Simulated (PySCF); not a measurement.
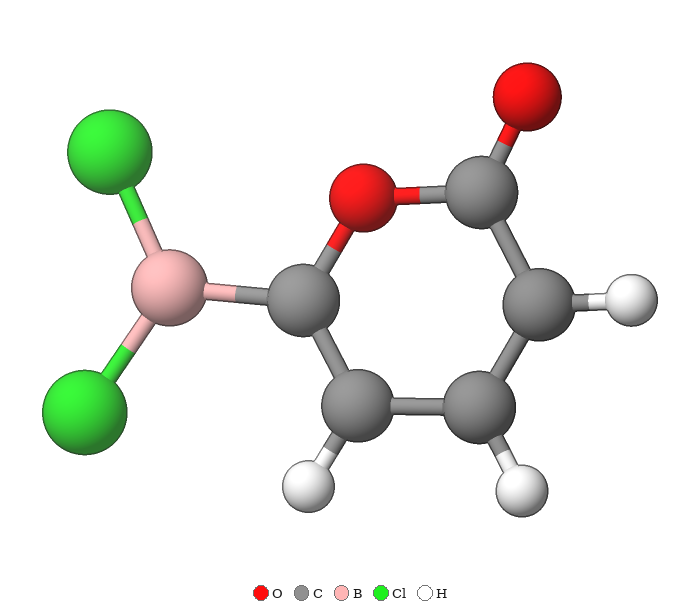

Rendered structure (ball-and-stick style). Every bond is drawn as one stick, whatever its order.

Computed geometry: GFN2-xTB optimisation. No frequency run is at hand to confirm it as a minimum.

Question: What is the molecular formula?

Answer: C₅H₃BCl₂O₂, 13 atoms: 5 carbon, 3 hydrogen, 1 boron, 2 chlorine and 2 oxygen.

Question: How many bonds of each kind are drawn?

Answer: 4 C–C, 3 C–O, 3 C–H, 2 B–Cl, 1 C–B.

Question: Give a SMILES string for it.

Answer: O=c1cccc(B(Cl)Cl)o1

Question: Which point group does it belong to?

Answer: Cs.

Question: Describe its rings.

Answer: Independent rings (smallest set): 1 of 6 members, 1 of them aromatic.

More results for the same structure follow; atom numbers are the same in all pictures, views and colours differ.

## Shape

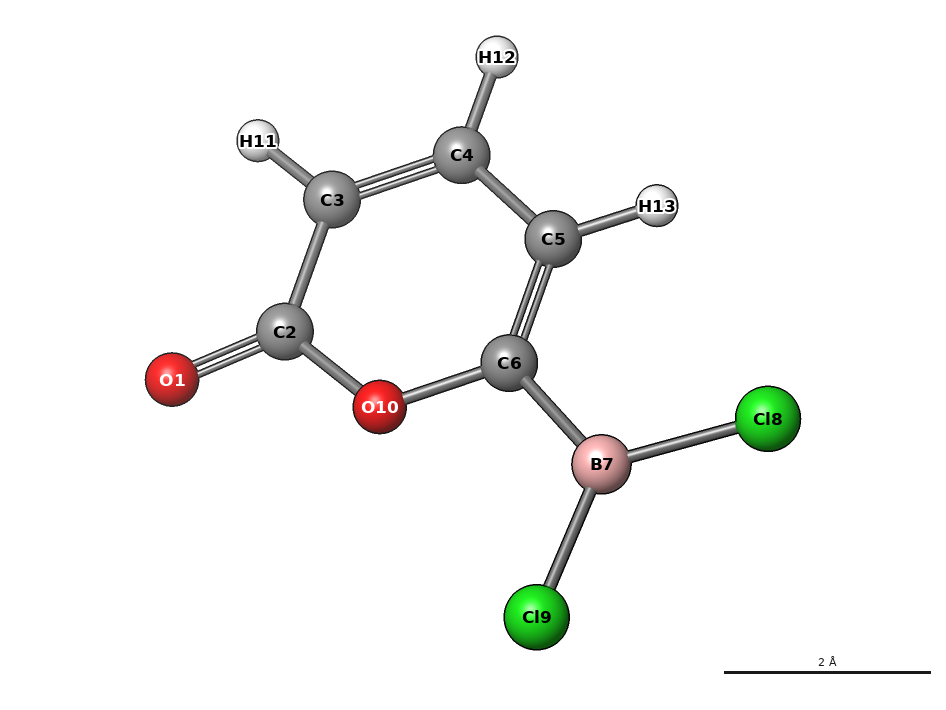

No frequency run is at hand to confirm it as a minimum.

Which atoms are bonded, and how long are the bonds?

```tsv
bond	length (Å)	order
O1–C2	1.202	double
C2–C3	1.453	aromatic
C2–O10	1.379	aromatic
C3–C4	1.351	aromatic
C3–H11	1.078	single
C4–C5	1.420	aromatic
C4–H12	1.080	single
C5–C6	1.365	aromatic
C5–H13	1.077	single
C6–B7	1.573	single
C6–O10	1.350	aromatic
B7–Cl8	1.716	single
B7–Cl9	1.704	single
```

## Spin–spin coupling

No frequency run is at hand to confirm it as a minimum. Method: B3LYP/pcJ-1 indirect spin-spin coupling, non-relativistic, gas phase (PySCF 2.14.0). Isotopes: 11B, 13C, 1H, 17O.

Give the spin–spin coupling constants of these pairs, with the number of bonds between them: C6/B7, C5/B7, B7/O10, C4/B7.

| pair | bonds apart | J (Hz) |
| --- | --- | --- |
| C6, B7 | 1 | 103.8 |
| C5, B7 | 2 | 8.0 |
| B7, O10 | 2 | −14.4 |
| C4, B7 | 3 | 4.5 |

## Dipole moment

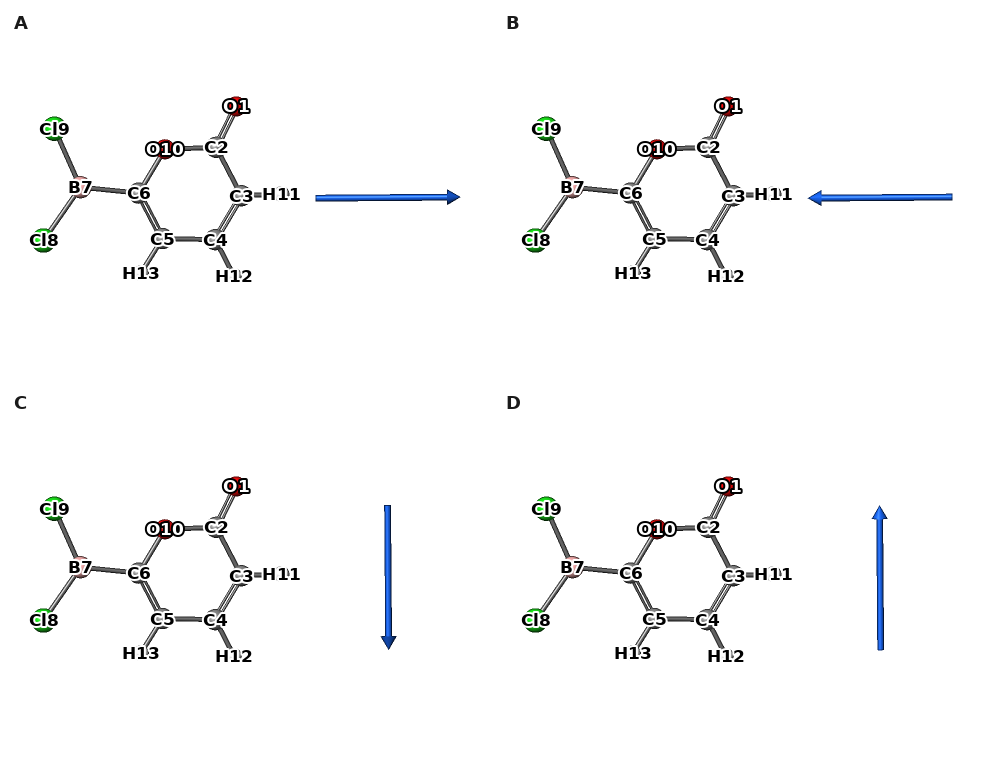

The same molecule four times, each with an arrow. No frequency run is at hand to confirm it as a minimum. Properties computed with B3LYP/pcJ-1, gas phase (PySCF 2.14.0).

Question: Which arrow points along the dipole moment, from the negative to the positive end?

Answer: C. The dipole moment is 4.59 D; it points from the side of O1 to the side of H12, H13 (the outermost atoms at the two ends).

## Quadrupole coupling

No frequency run is at hand to confirm it as a minimum. Electric field gradients from the ground-state density, B3LYP/pcJ-1 (PySCF 2.14.0), non-relativistic apart from any core potentials.

Give the largest field-gradient component, the quadrupole coupling constant and the asymmetry for 17O at O1 (Q = −25.6 mb), 11B at B7 (Q = 40.59 mb), 35Cl at Cl8 (Q = −81.7 mb), 35Cl at Cl9 (Q = −81.7 mb), 17O at O10 (Q = −25.6 mb), 2H at H11 (Q = 2.86 mb), 2H at H12 (Q = 2.86 mb).

| atom | V_zz (a.u.) | e²qQ/h (MHz) | η |
| --- | --- | --- | --- |
| O1 | −1.579 | 9.50 | 0.11 |
| B7 | 0.314 | 2.99 | 0.59 |
| Cl8 | 2.055 | −39.4 | 0.64 |
| Cl9 | 2.041 | −39.2 | 0.81 |
| O10 | 1.585 | −9.53 | 0.08 |
| H11 | 0.315 | 0.212 | 0.07 |
| H12 | 0.312 | 0.210 | 0.05 |

The geometry is semi-empirical. Around B such bond lengths and angles can be off by a tenth of an ångström or more and by several degrees, and values that hang on the shape move with them.

Time and hardware: the B3LYP/pcJ-1 indirect spin-spin coupling run behind this (13 atoms in its input) took 75 s on one thread of Arm Neoverse V1, with a peak memory of 1.3 GiB. The host was shared with other jobs, which can slow a run.
